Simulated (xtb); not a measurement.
# Run report: C₂H₃BZn, geometry relaxation (part 4 of 5)

Continued. System: C₂H₃BZn, SMILES C#C[BH][ZnH]. Method: GFN1-xTB (xtb 6.7.1). 

Geometry of the input (Å):
```
C  -1.8702  0.0910  -0.2711
C  -0.7735  -0.0871  0.2662
B  0.4873  -0.1015  0.8648
Zn 1.9813  0.1878  -0.4120
H  -2.8365  0.1768  -0.6637
H  0.6483  -0.5646  2.0425
H  2.5269  0.5573  -1.8846
```

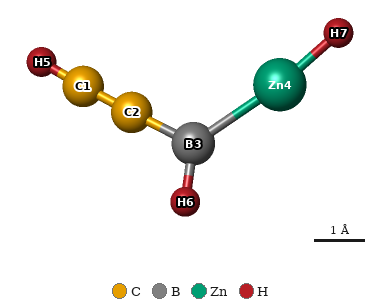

Fig. 1: The geometry at step 12 of the log (ball-and-stick view, seen at a tilt; atoms are numbered from 1 in the order of the input).

What the program printed, continued
```
7
 xtb: 6.7.1
C           -2.27283483422828       -0.01496899913426        0.10942573022086
C           -1.06802270717550       -0.03480939755025        0.24825673072495
B            0.41986414457456       -0.04973088606136        0.36925216496217
Zn           2.07169002555800        0.23090732486812       -0.92134576047631
H           -3.32583325244666        0.00147747185058       -0.00739952828044
H            0.76079011844894       -0.25979944468355        1.51761282599916
H            3.57796650526864        0.38672393071078       -1.37382216315033

 Bond Distances (Angstroems)
 ---------------------------
C1-C2=1.2129         C1-H5=1.0596         C2-C1=1.2129         C2-B3=1.4929         B3-C2=1.4929         B3-Zn4=2.1149
B3-H6=1.2162         Zn4-B3=2.1149        Zn4-H7=1.5805        H5-C1=1.0596         H6-B3=1.2162         H7-Zn4=1.5805
 B  H  Rav=1.2162 sigma=0.0000  Rmin=1.2162  Rmax=1.2162     1
 C  H  Rav=1.0596 sigma=0.0000  Rmin=1.0596  Rmax=1.0596     1
 C  B  Rav=1.4929 sigma=0.0000  Rmin=1.4929  Rmax=1.4929     1
 C  C  Rav=1.2129 sigma=0.0000  Rmin=1.2129  Rmax=1.2129     1
 Zn H  Rav=1.5805 sigma=0.0000  Rmin=1.5805  Rmax=1.5805     1
 Zn B  Rav=2.1149 sigma=0.0000  Rmin=2.1149  Rmax=2.1149     1

 selected bond angles (degree)
 --------------------
H5-C1-C2=179.75                B3-C2-C1=178.04                Zn4-B3-C2=136.69               H6-B3-C2=110.96
H6-B3-Zn4=112.34               H7-Zn4-B3=158.77

 selected dihedral angles (degree)
 ---------------------------------
B3-C2-C1-H5=179.54            Zn4-B3-C2-C1=  1.03           H6-B3-C2-C1=179.70            H7-Zn4-B3-C2=174.99
H7-Zn4-B3-H6=356.35
           -------------------------------------------------
          |                Final Singlepoint                |
           -------------------------------------------------

          ...................................................
          :                      SETUP                      :
          :.................................................:
          :  # basis functions                  22          :
          :  # atomic orbitals                  22          :
          :  # shells                           14          :
          :  # electrons                        16          :
          :  # halogen bonds                     0          :
          :  max. iterations                   250          :
          :  Hamiltonian                  GFN1-xTB          :
          :  restarted?                      false          :
          :  GBSA solvation                  false          :
          :  PC potential                    false          :
          :  electronic temp.          300.0000000     K    :
          :  accuracy                    1.0000000          :
          :  -> integral cutoff          0.2500000E+02      :
          :  -> integral neglect         0.1000000E-07      :
          :  -> SCF convergence          0.1000000E-05 Eh   :
          :  -> wf. convergence          0.2000000E-04 e    :
          :  Broyden damping             0.4000000          :
          :  net charge                          0          :
          :  unpaired electrons                  0          :
          ...................................................

 iter      E             dE          RMSdq      gap      omega  full diag
   1     -8.1020629 -0.810206E+01  0.710E-07    1.98       0.0  T
   2     -8.1020629 -0.142109E-13  0.257E-07    1.98  100000.0  T
   3     -8.1020629  0.177636E-14  0.126E-07    1.98  100000.0  T

   *** convergence criteria satisfied after 3 iterations ***

         #    Occupation            Energy/Eh            Energy/eV
      -------------------------------------------------------------
         1        2.0000           -0.6253337             -17.0162
         2        2.0000           -0.5837511             -15.8847
         3        2.0000           -0.5486798             -14.9303
         4        2.0000           -0.4807452             -13.0817
         5        2.0000           -0.4795547             -13.0493
         6        2.0000           -0.4639789             -12.6255
         7        2.0000           -0.4500816             -12.2473
         8        2.0000           -0.3878148             -10.5530 (HOMO)
         9                         -0.3149698              -8.5708 (LUMO)
        10                         -0.2079393              -5.6583
        11                         -0.1756878              -4.7807
        12                         -0.1705994              -4.6422
        13                         -0.1018893              -2.7725
       ...                                ...                  ...
        22                          1.3576932              36.9447
      -------------------------------------------------------------
                  HL-Gap            0.0728450 Eh            1.9822 eV
             Fermi-level           -0.3513923 Eh           -9.5619 eV

 SCC (total)                   0 d,  0 h,  0 min,  0.008 sec
 SCC setup                      ...        0 min,  0.000 sec (  1.926%)
 Dispersion                     ...        0 min,  0.000 sec (  0.836%)
 classical contributions        ...        0 min,  0.000 sec (  0.254%)
 integral evaluation            ...        0 min,  0.002 sec ( 28.937%)
 iterations                     ...        0 min,  0.001 sec ( 12.656%)
 molecular gradient             ...        0 min,  0.004 sec ( 51.457%)
 printout                       ...        0 min,  0.000 sec (  3.436%)

         :::::::::::::::::::::::::::::::::::::::::::::::::::::
         ::                     SUMMARY                     ::
         :::::::::::::::::::::::::::::::::::::::::::::::::::::
         :: total energy              -7.939867862907 Eh    ::
         :: gradient norm              0.000147615130 Eh/a0 ::
         :: HOMO-LUMO gap              1.982213202322 eV    ::
         ::.................................................::
         :: SCC energy                -8.102062902790 Eh    ::
         :: -> electrostatic           0.004379657535 Eh    ::
         :: repulsion energy           0.163997129076 Eh    ::
         :: dispersion energy         -0.001802089194 Eh    ::
         :: halogen bond corr.         0.000000000000 Eh    ::
         :: add. restraining           0.000000000000 Eh    ::
         :: total charge              -0.000000000000 e     ::
         :::::::::::::::::::::::::::::::::::::::::::::::::::::

           -------------------------------------------------
          |                Property Printout                |
           -------------------------------------------------

    * Orbital Energies and Occupations

         #    Occupation            Energy/Eh            Energy/eV
      -------------------------------------------------------------
         1        2.0000           -0.6253337             -17.0162
         2        2.0000           -0.5837511             -15.8847
         3        2.0000           -0.5486798             -14.9303
         4        2.0000           -0.4807452             -13.0817
         5        2.0000           -0.4795547             -13.0493
         6        2.0000           -0.4639789             -12.6255
         7        2.0000           -0.4500816             -12.2473
         8        2.0000           -0.3878148             -10.5530 (HOMO)
         9                         -0.3149698              -8.5708 (LUMO)
        10                         -0.2079393              -5.6583
        11                         -0.1756878              -4.7807
        12                         -0.1705994              -4.6422
        13                         -0.1018893              -2.7725
        14                         -0.0966112              -2.6289
        15                         -0.0939833              -2.5574
        16                         -0.0517880              -1.4092
        17                          0.0019176               0.0522
        18                          0.1784164               4.8550
        19                          0.2849040               7.7526
       ...                                ...                  ...
        22                          1.3576932              36.9447
      -------------------------------------------------------------
                  HL-Gap            0.0728450 Eh            1.9822 eV
             Fermi-level           -0.3513923 Eh           -9.5619 eV

  Mulliken/CM5 charges         n(s)   n(p)   n(d)
     1C    -0.05334 -0.10141   1.107  2.946  0.000
     2C    -0.09330 -0.02576   1.156  2.937  0.000
     3B     0.09673 -0.16172   1.089  1.814  0.000
     4Zn    0.21289  0.29486   1.208  0.579  0.000
     5H     0.05489  0.10913   0.945  0.000  0.000
     6H    -0.06128  0.03643   1.061  0.000  0.000
     7H    -0.15659 -0.15153   1.157  0.000  0.000

Wiberg/Mayer (AO) data.
largest (>0.10) Wiberg bond orders for each atom

 ---------------------------------------------------------------------------
     #   Z sym  total        # sym  WBO       # sym  WBO       # sym  WBO
 ---------------------------------------------------------------------------
     1   6 C    3.938 --     2 C    2.753     5 H    0.981     3 B    0.131
     2   6 C    3.957 --     1 C    2.753     3 B    1.147
     3   5 B    3.153 --     2 C    1.147     4 Zn   0.880     6 H    0.878
                             1 C    0.131     7 H    0.107
     4  30 Zn   1.846 --     3 B    0.880     7 H    0.831
     5   1 H    0.994 --     1 C    0.981
     6   1 H    1.001 --     3 B    0.878
     7   1 H    0.960 --     4 Zn   0.831     3 B    0.107
 ---------------------------------------------------------------------------

Topologies differ in total number of bonds
Writing topology from bond orders to xtbtopo.mol

 dipole moment from electron density (au)
     X       Y       Z
  -0.5791  -0.0108  -0.1256  total (Debye):    1.506

           -------------------------------------------------
          |                Geometry Summary                 |
           -------------------------------------------------

      molecular mass/u    :      103.2341046
   center of mass at/Å    :        0.9771624       0.1364870      -0.5018695
  moments of inertia/u·Å² :        0.1162091E+02   0.3105944E+03   0.3222095E+03
rotational constants/cm⁻¹ :        0.1450630E+01   0.5427539E-01   0.5231885E-01

 * 5 selected distances

     #   Z          #   Z                                           value/Å
     1   6 C        2   6 C                                       1.2129469 (min)
     2   6 C        3   5 B                                       1.4928732
     3   5 B        4  30 Zn                                      2.1149303 (max)
     3   5 B        6   1 H                                       1.2161792
     4  30 Zn       7   1 H                                       1.5804692

 * 5 distinct bonds (by element types)

   Z      Z             #   av. dist./Å        max./Å        min./Å
   1 H    5 B           1     1.2161792     1.2161792     1.2161792
   5 B    6 C           1     1.4928732     1.4928732     1.4928732
   6 C    6 C           1     1.2129469     1.2129469     1.2129469
   1 H   30 Zn          1     1.5804692     1.5804692     1.5804692
   5 B   30 Zn          1     2.1149303     2.1149303     2.1149303

optimized geometry written to: xtbopt.xyz

           -------------------------------------------------
          | TOTAL ENERGY               -7.939867862907 Eh   |
          | GRADIENT NORM               0.000147615130 Eh/α |
          | HOMO-LUMO GAP               1.982213202322 eV   |
           -------------------------------------------------

------------------------------------------------------------------------
------------------------------------------------------------------------
 total:
 *  cpu-time:     0 d,  0 h,  0 min,  0.328 sec
 * ratio c/w:     0.998 speedup
 SCF:
 *  cpu-time:     0 d,  0 h,  0 min,  0.009 sec
 * ratio c/w:     0.989 speedup
 ANC optimizer:
 *  cpu-time:     0 d,  0 h,  0 min,  0.306 sec
 * ratio c/w:     0.998 speedup
```

File xtbopt.xyz
```
7
 energy: -7.939867862907 gnorm: 0.000147615130 xtb: 6.7.1
C           -2.27283483422828       -0.01496899913426        0.10942573022086
C           -1.06802270717550       -0.03480939755025        0.24825673072495
B            0.41986414457456       -0.04973088606136        0.36925216496217
Zn           2.07169002555800        0.23090732486812       -0.92134576047631
H           -3.32583325244666        0.00147747185058       -0.00739952828044
H            0.76079011844894       -0.25979944468355        1.51761282599916
H            3.57796650526864        0.38672393071078       -1.37382216315033
```

Standard error
```
normal termination of xtb
```

Trajectory as extended XYZ (Å, eV, eV/Å), 34 frames, from step=0 to step=33
```
7
Properties=species:S:1:pos:R:3 step=0 energy=-215.57846
C    -1.8702    0.0910   -0.2711
C    -0.7735   -0.0871    0.2662
B     0.4873   -0.1015    0.8648
Zn    1.9813    0.1878   -0.4120
H    -2.8365    0.1768   -0.6637
H     0.6483   -0.5646    2.0425
H     2.5269    0.5573   -1.8846
7
Properties=species:S:1:pos:R:3 step=1 energy=-215.93466
C    -1.8759    0.0918   -0.2530
C    -0.8334   -0.1140    0.3523
B     0.5254   -0.2106    0.8800
Zn    2.0133    0.2673   -0.4631
H    -2.8269    0.2078   -0.7037
H     0.5864   -0.5521    2.0583
H     2.5748    0.5696   -1.9288
7
Properties=species:S:1:pos:R:3 step=2 energy=-215.99084
C    -1.8780    0.0718   -0.2434
C    -0.8305   -0.0852    0.3371
B     0.5383   -0.1425    0.9422
Zn    2.0034    0.2773   -0.5202
H    -2.8472    0.1735   -0.6636
H     0.5350   -0.6135    2.0297
H     2.6426    0.5783   -1.9398
7
Properties=species:S:1:pos:R:3 step=3 energy=-215.99237
C    -1.8993    0.1168   -0.2038
C    -0.8279   -0.0942    0.3215
B     0.5470   -0.2240    0.9222
Zn    2.0046    0.3299   -0.5308
H    -2.8538    0.1598   -0.6698
H     0.5247   -0.6116    2.0511
H     2.6685    0.5830   -1.9483
7
Properties=species:S:1:pos:R:3 step=4 energy=-216.00002
C    -1.8893    0.0573   -0.2536
C    -0.8398   -0.1118    0.3437
B     0.5426   -0.2142    0.9203
Zn    2.0016    0.3346   -0.5299
H    -2.8596    0.2139   -0.6509
H     0.5362   -0.5994    2.0594
H     2.6720    0.5794   -1.9470
7
Properties=species:S:1:pos:R:3 step=5 energy=-216.00736
C    -1.8973    0.0798   -0.2290
C    -0.8374   -0.0860    0.3393
B     0.5405   -0.1741    0.9230
Zn    2.0109    0.2930   -0.5305
H    -2.8593    0.1738   -0.6609
H     0.5368   -0.6037    2.0421
H     2.6692    0.5769   -1.9419
7
Properties=species:S:1:pos:R:3 step=6 energy=-216.00926
C    -1.9038    0.0800   -0.2235
C    -0.8398   -0.0901    0.3348
B     0.5403   -0.1914    0.9162
Zn    2.0113    0.3038   -0.5356
H    -2.8674    0.1779   -0.6519
H     0.5369   -0.5962    2.0443
H     2.6861    0.5757   -1.9422
7
Properties=species:S:1:pos:R:3 step=7 energy=-216.01057
C    -1.9131    0.0769   -0.2173
C    -0.8455   -0.0871    0.3380
B     0.5389   -0.1925    0.9096
Zn    2.0132    0.3002   -0.5435
H    -2.8775    0.1772   -0.6456
H     0.5400   -0.5878    2.0418
H     2.7075    0.5729   -1.9410
7
Properties=species:S:1:pos:R:3 step=8 energy=-216.01464
C    -1.9579    0.0624   -0.1844
C    -0.8681   -0.0695    0.3399
B     0.5306   -0.1869    0.8748
Zn    2.0281    0.2743   -0.5773
H    -2.9289    0.1678   -0.6020
H     0.5515   -0.5460    2.0227
H     2.8084    0.5577   -1.9317
7
Properties=species:S:1:pos:R:3 step=9 energy=-216.01704
C    -1.9892    0.0545   -0.1578
C    -0.8842   -0.0544    0.3401
B     0.5236   -0.1765    0.8484
Zn    2.0402    0.2512   -0.5996
H    -2.9631    0.1557   -0.5699
H     0.5597   -0.5167    2.0016
H     2.8767    0.5461   -1.9207
7
Properties=species:S:1:pos:R:3 step=10 energy=-216.02007
C    -2.0171    0.0478   -0.1308
C    -0.8979   -0.0401    0.3347
B     0.5156   -0.1623    0.8189
Zn    2.0519    0.2267   -0.6195
H    -2.9943    0.1416   -0.5329
H     0.5671   -0.4870    1.9748
H     2.9383    0.5331   -1.9033
7
Properties=species:S:1:pos:R:3 step=11 energy=-216.02231
C    -2.0450    0.0427   -0.1025
C    -0.9098   -0.0294    0.3240
B     0.5090   -0.1519    0.7863
Zn    2.0594    0.2059   -0.6433
H    -3.0281    0.1279   -0.4885
H     0.5725   -0.4543    1.9486
H     3.0057    0.5188   -1.8828
7
Properties=species:S:1:pos:R:3 step=12 energy=-216.02527
C    -2.0770    0.0373   -0.0692
C    -0.9286   -0.0195    0.3137
B     0.5006   -0.1391    0.7420
Zn    2.0641    0.1828   -0.6742
H    -3.0683    0.1118   -0.4327
H     0.5845   -0.4124    1.9101
H     3.0883    0.4988   -1.8478
7
Properties=species:S:1:pos:R:3 step=13 energy=-216.02405
C    -2.1550    0.0226    0.0034
C    -0.9673    0.0007    0.2844
B     0.4839   -0.1146    0.6431
Zn    2.0833    0.1356   -0.7419
H    -3.1698    0.0793   -0.3015
H     0.6106   -0.3190    1.8288
H     3.2780    0.4553   -1.7743
7
Properties=species:S:1:pos:R:3 step=14 energy=-216.03102
C    -2.1291    0.0280   -0.0224
C    -0.9570   -0.0145    0.2849
B     0.4886   -0.1214    0.6601
Zn    2.0775    0.1546   -0.7222
H    -3.1438    0.0912   -0.3252
H     0.6109   -0.3404    1.8400
H     3.2166    0.4623   -1.7732
7
Properties=species:S:1:pos:R:3 step=15 energy=-216.03421
C    -2.1548    0.0241    0.0005
C    -0.9814   -0.0119    0.2898
B     0.4788   -0.1122    0.6231
Zn    2.0718    0.1412   -0.7560
H    -3.1740    0.0811   -0.2850
H     0.6316   -0.3065    1.8056
H     3.2917    0.4440   -1.7360
7
Properties=species:S:1:pos:R:3 step=16 energy=-216.03793
C    -2.2102    0.0179    0.0506
C    -1.0178   -0.0110    0.2704
B     0.4620   -0.0901    0.5349
Zn    2.0786    0.1193   -0.8161
H    -3.2492    0.0564   -0.1744
H     0.6666   -0.2363    1.7211
H     3.4337    0.4036   -1.6445
7
Properties=species:S:1:pos:R:3 step=17 energy=-216.04317
C    -2.2063    0.0220    0.0466
C    -1.0138   -0.0184    0.2674
B     0.4621   -0.0894    0.5338
Zn    2.0824    0.1291   -0.8139
H    -3.2438    0.0564   -0.1729
H     0.6659   -0.2433    1.7146
H     3.4171    0.4035   -1.6335
7
Properties=species:S:1:pos:R:3 step=18 energy=-216.04866
C    -2.2297    0.0180    0.0624
C    -1.0340   -0.0332    0.2597
B     0.4467   -0.0799    0.4805
Zn    2.0840    0.1267   -0.8509
H    -3.2752    0.0530   -0.1112
H     0.6948   -0.2020    1.6640
H     3.4771    0.3771   -1.5626
7
Properties=species:S:1:pos:R:3 step=19 energy=-216.05034
C    -2.2611    0.0127    0.0877
C    -1.0612   -0.0445    0.2580
B     0.4277   -0.0597    0.4186
Zn    2.0801    0.1351   -0.9005
H    -3.3136    0.0400   -0.0384
H     0.7306   -0.1712    1.5871
H     3.5612    0.3473   -1.4705
7
Properties=species:S:1:pos:R:3 step=20 energy=-216.05161
C    -2.2487    0.0115    0.0751
C    -1.0539   -0.0461    0.2647
B     0.4295   -0.0661    0.4348
Zn    2.0779    0.1423   -0.8897
H    -3.2961    0.0487   -0.0629
H     0.7268   -0.1848    1.6035
H     3.5281    0.3543   -1.4836
7
Properties=species:S:1:pos:R:3 step=21 energy=-216.05123
C    -2.2494    0.0045    0.0700
C    -1.0542   -0.0301    0.2783
B     0.4313   -0.0806    0.4318
Zn    2.0686    0.1492   -0.8990
H    -3.2980    0.0505   -0.0725
H     0.7357   -0.1882    1.6013
H     3.5297    0.3544   -1.4679
7
Properties=species:S:1:pos:R:3 step=22 energy=-216.05245
C    -2.2509    0.0157    0.0789
C    -1.0520   -0.0320    0.2696
B     0.4333   -0.0643    0.4304
Zn    2.0633    0.1451   -0.9073
H    -3.3014    0.0333   -0.0700
H     0.7411   -0.1954    1.5982
H     3.5304    0.3575   -1.4577
7
Properties=species:S:1:pos:R:3 step=23 energy=-216.05239
C    -2.2516    0.0002    0.0747
C    -1.0544   -0.0354    0.2663
B     0.4303   -0.0550    0.4282
Zn    2.0679    0.1451   -0.9015
H    -3.3018    0.0426   -0.0600
H     0.7417   -0.1960    1.5936
H     3.5316    0.3584   -1.4593
7
Properties=species:S:1:pos:R:3 step=24 energy=-216.05267
C    -2.2531    0.0099    0.0814
C    -1.0572   -0.0389    0.2650
B     0.4274   -0.0738    0.4212
Zn    2.0712    0.1564   -0.8964
H    -3.3018    0.0416   -0.0588
H     0.7420   -0.1940    1.5873
H     3.5349    0.3587   -1.4576
```
